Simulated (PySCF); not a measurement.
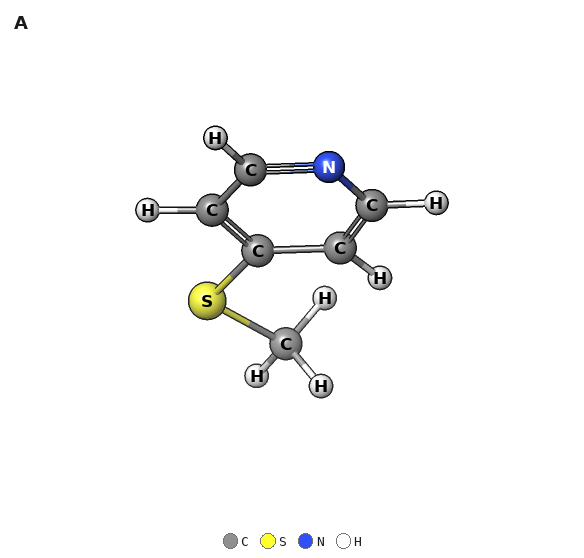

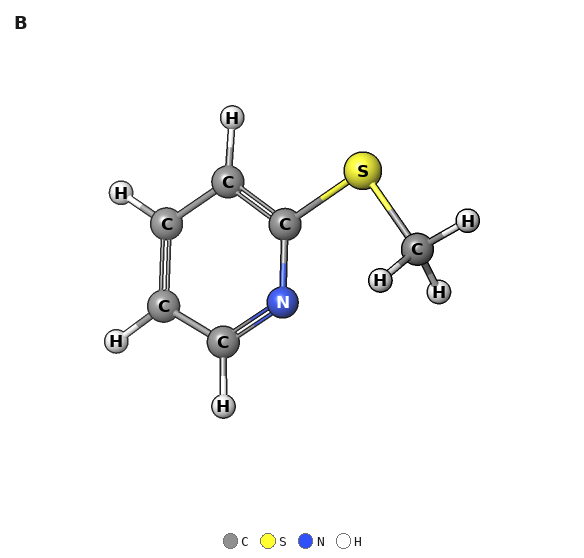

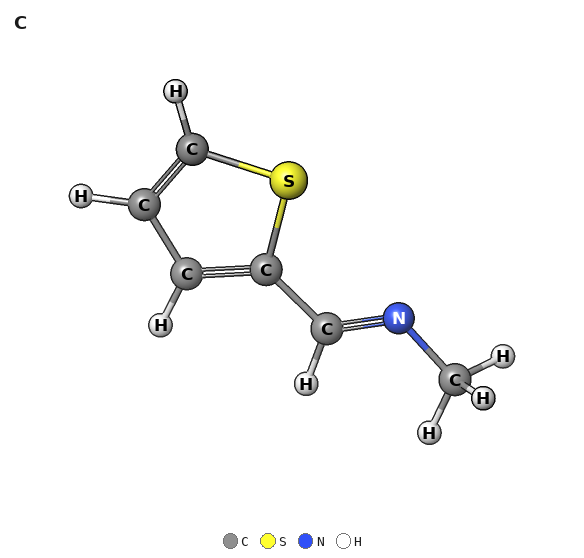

3 stationary structures of one formula. Geometries: PBE0-D3(BJ)/def2-SVP. Electronic energies: PBE0-D3(BJ)/def2-SVP (PySCF 2.14.0), without zero-point energy. No frequency run is at hand to confirm each as a minimum. Each is one conformer, not always the lowest.

Which is lowest in energy, and by how much?

B is lowest; A lies 0.146 eV above it, C lies 0.748 eV above it. A is `CSc1ccncc1`, B is `CSc1ccccn1`, C is `C/N=C/c1cccs1`.

Run times: 3 timed runs behind this (PBE0-D3(BJ)/def2-SVP geometry optimisation; inputs of 15 atoms) needed 48 to 62 s of wall time each, on one thread (processor not recorded).
